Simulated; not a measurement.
# LaBi: crystal structure

LaBi in the cubic space group F4̄3m, a = 7.298 Å. Cell and atoms were relaxed with PBEsol.

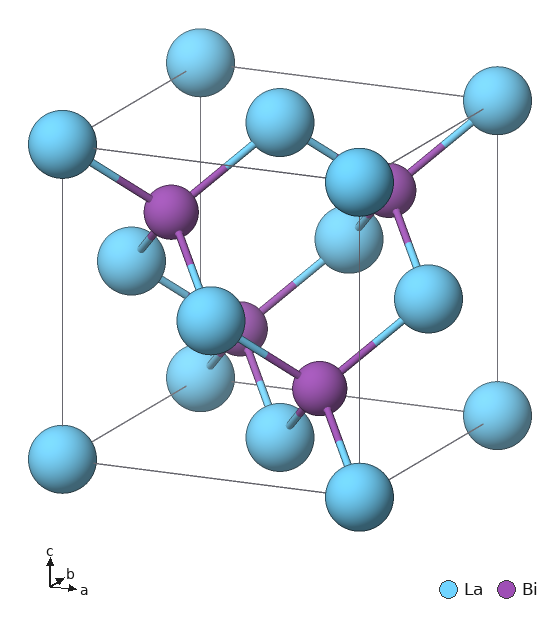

The frame is the conventional cell.

Each La has four Bi neighbours, 3.16 Å away, at the corners of a regular tetrahedron. Each Bi has four La neighbours, 3.16 Å away, at the corners of a regular tetrahedron.

With 4 formula units in a cell of 388.6 Å³ the density is 5.95 g/cm³. The structure was constructed for the calculation and doesn't come from an experiment.

Run time: 13 s on 4 threads of Arm Neoverse N1, shared host (cell relaxation, PBEsol, LaBi, 2 atoms, k-mesh 6×6×6, cutoff 420 eV).
